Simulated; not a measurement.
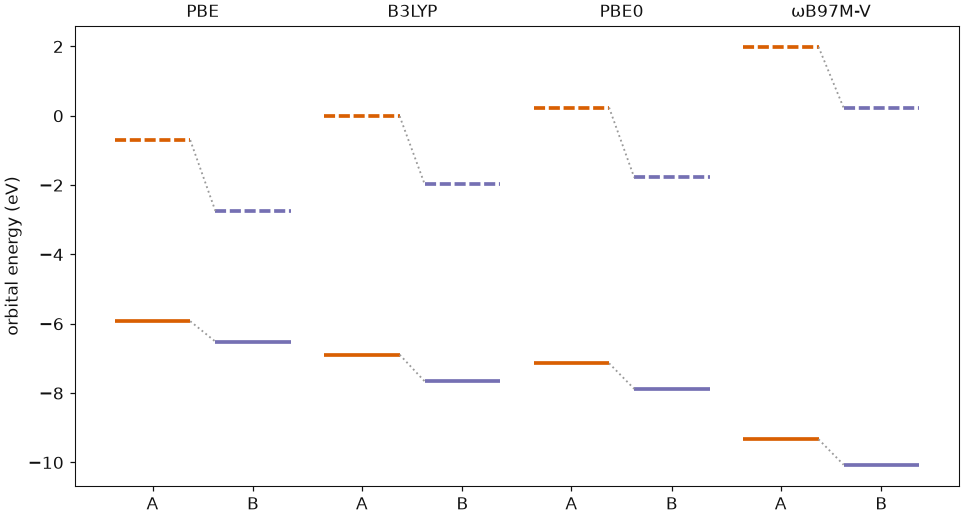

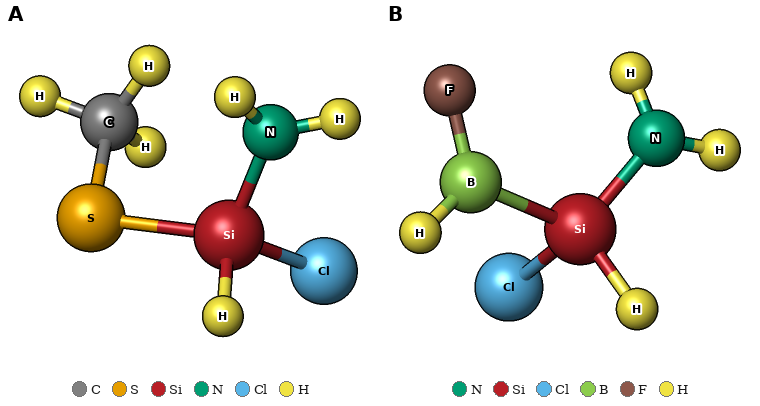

One change: A, CH₆ClNSSi (SMILES CS[Si@H](N)Cl), becomes B, BSiNH₄ClF (SMILES N[Si@H](Cl)BF). CH₃S (bound through S) on Si is replaced by BHF (bound through B). HOMO (solid) and LUMO (dashed) computed in def2-TZVPP at PBE0-D4/def2-TZVP geometries, both minima by their frequencies, gas phase. Empty levels above zero depend strongly on the basis.

What does the change do to HOMO and LUMO?

PBE: the HOMO falls by 0.59 eV, the LUMO falls by 2.04 eV, and the separation goes from 5.22 to 3.77 eV. B3LYP: the HOMO falls by 0.77 eV, the LUMO falls by 1.97 eV, and the separation goes from 6.88 to 5.68 eV. PBE0: the HOMO falls by 0.74 eV, the LUMO falls by 2.02 eV, and the separation goes from 7.38 to 6.10 eV. ωB97M-V: the HOMO falls by 0.74 eV, the LUMO falls by 1.76 eV, and the separation goes from 11.32 to 10.30 eV.

Do the functionals agree on the effect?

They agree on the direction for both levels; the HOMO shift lies between −0.77 and −0.59 eV and the LUMO shift between −2.04 and −1.76 eV, while the separations themselves differ by up to 6.5 eV between functionals.

Known limits of this run: one conformer of each flexible molecule.
